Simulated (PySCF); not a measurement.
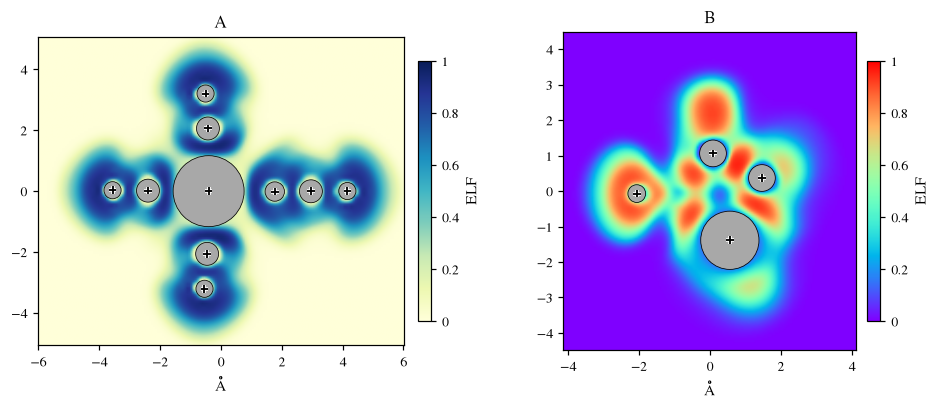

The ELF of 2 systems, each on a plane through atoms (crosses mark nuclei in the plane; grey discs cover the cores).

All numbers below come from PySCF 2.14.0, PBE0/def2-SVPD, SCF density, gas phase.

System 1: C4H6F4Ge, the plane of atoms C7, C8 and Ge9. Geometry: PBE0-D3(BJ)/def2-SVP.

```json
{"atom": "F", "x (Å)": "1.5938", "y (Å)": "2.2653", "z (Å)": "-0.1499"}
{"atom": "C", "x (Å)": "1.1242", "y (Å)": "1.2534", "z (Å)": "0.5752"}
{"atom": "F", "x (Å)": "0.0303", "y (Å)": "1.6836", "z (Å)": "1.2249"}
{"atom": "F", "x (Å)": "2.0436", "y (Å)": "0.9542", "z (Å)": "1.4951"}
{"atom": "C", "x (Å)": "0.7777", "y (Å)": "0.0577", "z (Å)": "-0.2870"}
{"atom": "F", "x (Å)": "1.9224", "y (Å)": "-0.3039", "z (Å)": "-0.9448"}
{"atom": "C", "x (Å)": "0.1355", "y (Å)": "-1.0983", "z (Å)": "0.5042"}
{"atom": "C", "x (Å)": "-1.3747", "y (Å)": "-0.8797", "z (Å)": "0.2665"}
{"atom": "Ge", "x (Å)": "-0.9456", "y (Å)": "0.2259", "z (Å)": "-1.3131"}
{"atom": "H", "x (Å)": "0.4779", "y (Å)": "-2.0231", "z (Å)": "0.0145"}
{"atom": "H", "x (Å)": "0.4499", "y (Å)": "-1.1525", "z (Å)": "1.5594"}
{"atom": "H", "x (Å)": "-1.8364", "y (Å)": "-0.2649", "z (Å)": "1.0515"}
{"atom": "H", "x (Å)": "-1.9675", "y (Å)": "-1.7940", "z (Å)": "0.1346"}
{"atom": "H", "x (Å)": "-0.8587", "y (Å)": "-0.5475", "z (Å)": "-2.6375"}
{"atom": "H", "x (Å)": "-1.5885", "y (Å)": "1.6076", "z (Å)": "-1.5009"}
```

System 2: C6NO6W (charge −1), the plane of atoms C5, W1 and C11. Geometry: PBE0-D3(BJ)/def2-SVP; core potentials replace the inner electrons of W.

```
atom    x (Å)    y (Å)    z (Å)
   W   0.0027   0.0022  -0.3043
   N   0.0045   0.0007   1.8698
   C  -0.0125  -0.0158   3.0574
   O  -0.0272  -0.0307   4.2550
   C  -0.0015  -0.0022  -2.2963
   O  -0.0046  -0.0086  -3.4607
   C   2.0625  -0.0195  -0.3501
   O   3.2095  -0.0344  -0.4433
   C  -2.0573   0.0220  -0.3389
   O  -3.2050   0.0343  -0.4220
   C   0.0211   2.0616  -0.3404
   O   0.0307   3.2097  -0.4191
   C  -0.0160  -2.0579  -0.3391
   O  -0.0264  -3.2053  -0.4250
```

### Which map belongs to which system?

Panel A is system 2, C6NO6W: the plane holds W, N, C and O. C–O (1.15 Å): the ELF peaks at about 0.85 between the atoms: a short, multiple covalent bond. Panel B is system 1, C4H6F4Ge: the plane holds F, C and Ge. C–Ge (1.98 Å): the ELF peaks at about 0.90 in the valence shell of C, 0.7 Å from its nucleus, and is about 0.70 at the midpoint.

Of two timed runs behind this (TDDFT PBE0/def2-SVPD; inputs of 14 to 15 atoms), the shorter took 56 s of wall time and the longer 3.4 min, on one thread of AMD EPYC 9R14 or Intel Xeon Platinum 8259CL. The hosts were shared with other jobs, which can slow a run.
